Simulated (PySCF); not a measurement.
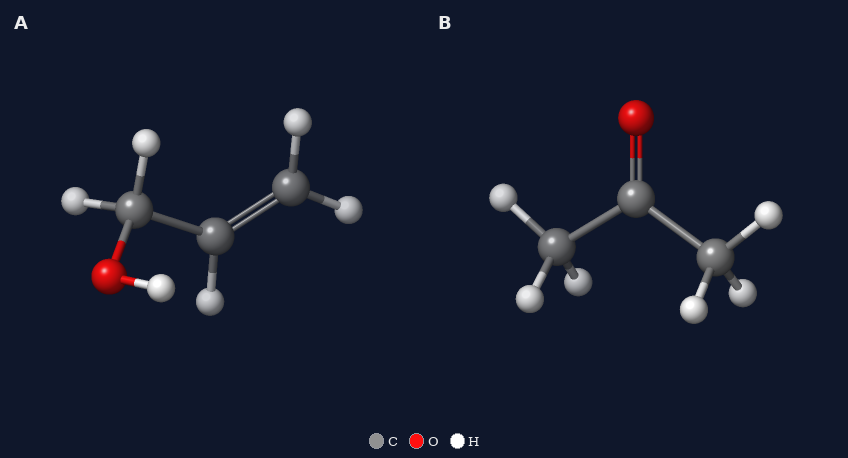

2 stationary structures of one formula. Geometries: PBE0-D3(BJ)/def2-SVP. Electronic energies: PBE0-D3(BJ)/def2-SVP (PySCF 2.14.0), without zero-point energy. No frequency run is at hand to confirm each as a minimum. Each is one conformer, not always the lowest.

Question: How are they related?

Answer: They are constitutional isomers of C3H6O: A `C=CCO`, B `CC(C)=O`.

Question: Which is lowest in energy, and by how much?

Answer: B is lowest; A lies 1.090 eV above it.

Time and hardware: of two timed runs behind this (PBE0-D3(BJ)/def2-SVP geometry optimisation), the shorter took 13 s of wall time and the longer 31 s, on one thread of Arm Neoverse N1 or Arm Neoverse V2. Shared hosts.
